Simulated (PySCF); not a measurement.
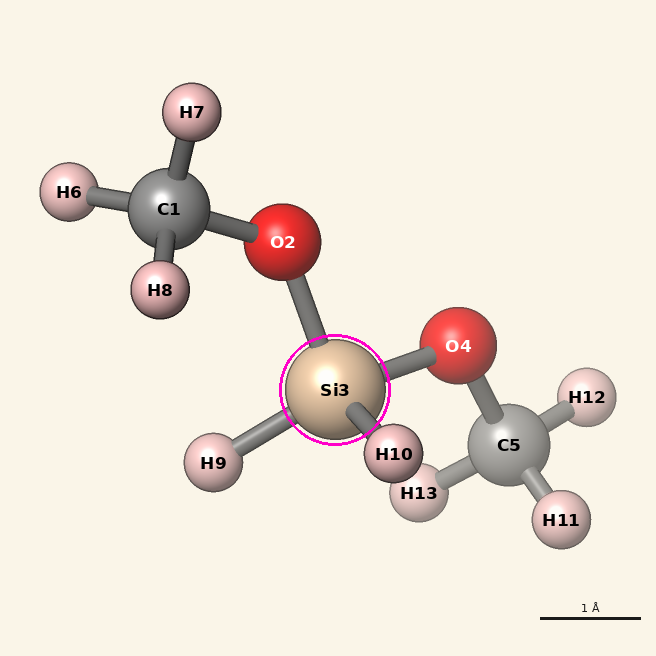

Orthographic view. Atoms fade into the background with distance from the viewer. Geometry: a distorted geometry made from a computed GFN2-xTB structure, not a minimum.

### Which atoms are bonded to the circled atom?

The circled atom is Si3; it is bonded to O2, O4, H9, H10.

### What is the shortest path along bonds from the circled atom to H8?

Si3–O2–C1–H8, 3 bonds; through space the two are 2.93 Å apart.

### Of Si3 and H10, which is nearer the viewer?

H10; the bond to Si3 points away from the viewer, so it looks shorter than its 1.50 Å.

Run time: the PBE0/pcSseg-1 NMR shielding run behind this (13 atoms in its input) needed 12 s of wall time on one thread (processor not recorded).
